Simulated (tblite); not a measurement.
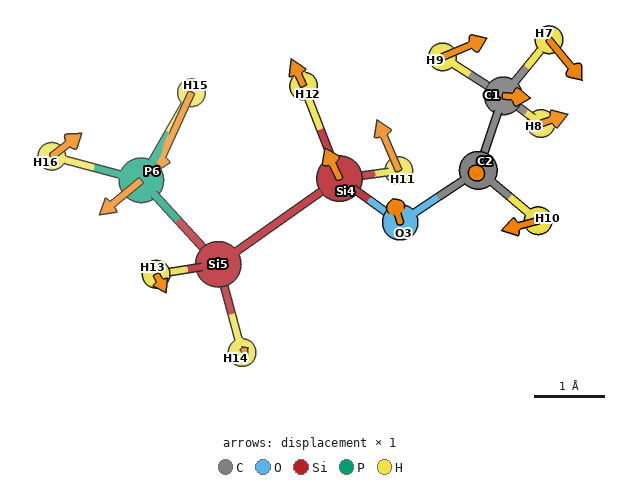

A relaxation of C₂H₁₀OPSi₂ (multiplicity 2). The starting structure is drawn; orange arrows show the displacements, at their true length. The two geometries are superimposed by the best rigid fit.

A ball-and-stick model, seen at a tilt.

All numbers below come from GFN2-xTB geometry optimisation, gas phase in tblite. 

### Atoms of which element are displaced furthest, and by how much?

Hydrogen: up to 1.38 Å, against 0.82 Å for phosphorus.

### What happened in the run?

The energy falls by 35.9 kcal/mol in 127 geometry steps. H15 moves most after the best rigid fit: 1.38 Å. By element the largest moves are H 1.38 Å, P 0.82 Å, O 0.65 Å, Si 0.58 Å, C 0.46 Å. Among the contacts that change: C1–Si4 2.730 → 3.290 Å, Si4–Si5 2.215 → 2.308 Å, P6–H15 1.469 → 1.381 Å, O3–Si4 1.695 → 1.626 Å. Among the angles between lasting bonds that change: C2–O3–Si4 114.8° → 135.4°, H15–P6–H16 107.1° → 92.0°, Si5–P6–H16 109.7° → 95.6°. Cost: 0.81 s on 1 thread of Arm Neoverse V2, on a shared host.
